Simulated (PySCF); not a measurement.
# Run report: H$_{2}$, geometry relaxation

The run: geometry relaxation of H$_{2}$. Method and program: RKS PBE0-D4/def2-TZVP, density fitting (PySCF 2.14.0).

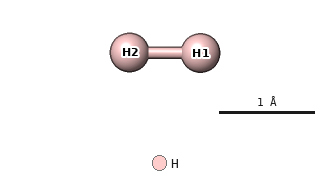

The starting structure (ball-and-stick view, seen at a tilt; atoms are numbered from 1 in the order of the input). Bond lengths as drawn: H–H 0.75 Å.

### Input file
```python
import json, numpy as np
from pyscf import gto, scf, dft, mp, cc
EV, BOHR = 27.211386245988, 0.529177210903
mol = gto.M(atom="""
H -0.213953 -1.290454 1.310859
H -0.171008 -1.661076 1.958350
""", basis="def2-tzvp", charge=0, spin=0, max_memory=7225, verbose=0)
def mean_field(mol, dm=None):
    mf = dft.RKS(mol, xc="pbe0").density_fit()
    mf.conv_tol = 1e-9; mf.grids.level = 4
    mf.kernel(dm0=dm)
    if not mf.converged: mf = mf.newton().run(mf.mo_coeff, mf.mo_occ)
    assert mf.converged
    return mf
def d4(mol):
    from pyscf.dispersion.dftd4 import DFTD4Dispersion
    real = gto.M(atom=[(mol.atom_pure_symbol(i), mol.atom_coord(i)) for i in range(2)], unit='B', charge=mol.charge, spin=None, basis='def2-svp', verbose=0)
    r = DFTD4Dispersion(real, xc="pbe0", atm=True).get_dispersion(grad=True); return r["energy"], r["gradient"]
def energy_and_gradient(mol, dm=None):
    mf = mean_field(mol, dm); e, g = d4(mol)
    return mf, (mf.e_tot + e) * EV, (mf.nuc_grad_method().kernel()[:2] + g) * EV / BOHR
out = {}
# rational-function steps on a BFGS-updated Hessian; the first Hessian (eV/A^2) comes from GFN2-xTB
H = np.load("h0.npy"); x = mol.atom_coords(unit="A").ravel(); dm = old = None; trust = 0.2; steps = []
for it in range(90):
    mol.set_geom_(x.reshape(-1, 3), unit="A"); mf, e, g = energy_and_gradient(mol, dm); g = g.ravel(); dm = mf.make_rdm1()
    print(f"relax step {it + 1}: E = {e:.6f} eV, largest force component {abs(g).max():.4f} eV/A", flush=True); steps.append([e, x.reshape(-1, 3).tolist(), (-g).reshape(-1, 3).tolist()])
    if abs(g).max() < 0.008: out['converged'] = True; break
    if old is not None:
        s, z = x - old[0], g - old[1]
        if s @ z > 1e-8: H = H + np.outer(z, z) / (s @ z) - np.outer(H @ s, H @ s) / (s @ H @ s)
        trust = max(0.03, trust / 2) if e > old[2] + 1e-4 else min(0.35, trust * 1.3)
    w, V = np.linalg.eigh(H); w = np.maximum(abs(w), 0.08); f = V.T @ g; M = np.diag(np.append(w, 0.0)); M[-1, :-1] = M[:-1, -1] = f
    dx = V @ (-f / (w - np.linalg.eigvalsh(M)[0])); big = np.linalg.norm(dx.reshape(-1, 3), axis=1).max(); dx *= min(1, trust / big)
    old = (x, g, e); x = x + dx
out.update(energy=e, forces=steps[-1][2], positions=steps[-1][1], steps=steps)
out['s2'] = mf.spin_square()[0]; out['nelec'] = mol.nelec
print(f"Total energy {out['energy']:.6f} eV, <S^2> {out['s2']:.4f}")
json.dump(out, open("out.json", "w"), default=float)
```

Hardware: 4 threads of Oxide Virtual Turin-like, 27 GiB of memory available, shared host.

Run as:
```bash
OMP_NUM_THREADS=4 python run.py
```

### The program's output
```
relax step 1: E = -31.790771 eV, largest force component 0.0393 eV/A
relax step 2: E = -31.790799 eV, largest force component 0.0050 eV/A
Total energy -31.790799 eV, <S^2> 0.0000
```

### Trajectory as extended XYZ (Å, eV, eV/Å), 2 frames, from step=1 to step=2
```
2
Properties=species:S:1:pos:R:3:forces:R:3 step=1 energy=-31.79077
H    -0.2140   -1.2905    1.3109    0.0026  -0.0225   0.0393
H    -0.1710   -1.6611    1.9584   -0.0026   0.0225  -0.0393
2
Properties=species:S:1:pos:R:3:forces:R:3 step=2 energy=-31.79080
H    -0.2139   -1.2908    1.3115   -0.0003   0.0029  -0.0050
H    -0.1710   -1.6607    1.9577    0.0003  -0.0029   0.0050
```

### Summary

```csv
quantity,value
outcome,converged
total energy,−31.7908 eV
largest force (length of the vector) at the end,0.006 eV/Å
wall time,1.4 s (CPU time 2.2 s)
peak memory,0.17 GiB
```
